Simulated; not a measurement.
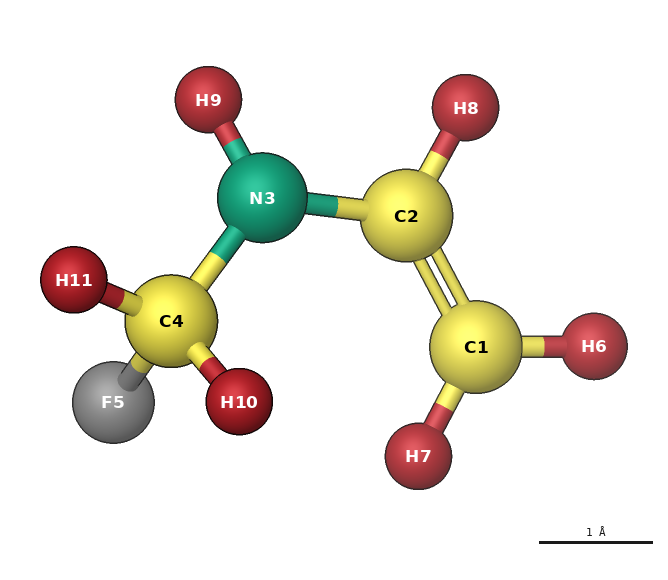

Orthographic view with a scale bar. Computed geometry: PBE-D4/def2-SVP optimisation. No frequency run is at hand to confirm it as a minimum.

Write Cartesian coordinates in Å in the frame of the picture: x to the right, y up, z towards the viewer, origin at the mean of the atomic positions.

```xyz
11
C3H6FN
C    1.46  -0.52  -0.58
C    0.84   0.65  -0.30
N   -0.44   0.81   0.24
C   -1.25  -0.29   0.60
F   -1.76  -1.01  -0.49
H    2.51  -0.51  -0.91
H    0.95  -1.49  -0.51
H    1.37   1.61  -0.45
H   -0.92   1.68   0.01
H   -0.64  -1.00   1.20
H   -2.11   0.08   1.19
```

Timing: the calculation behind this (11 atoms in its input) needed 19 s (wall time) on 4 threads of Arm Neoverse V2. The host was shared, and the program was a development build.
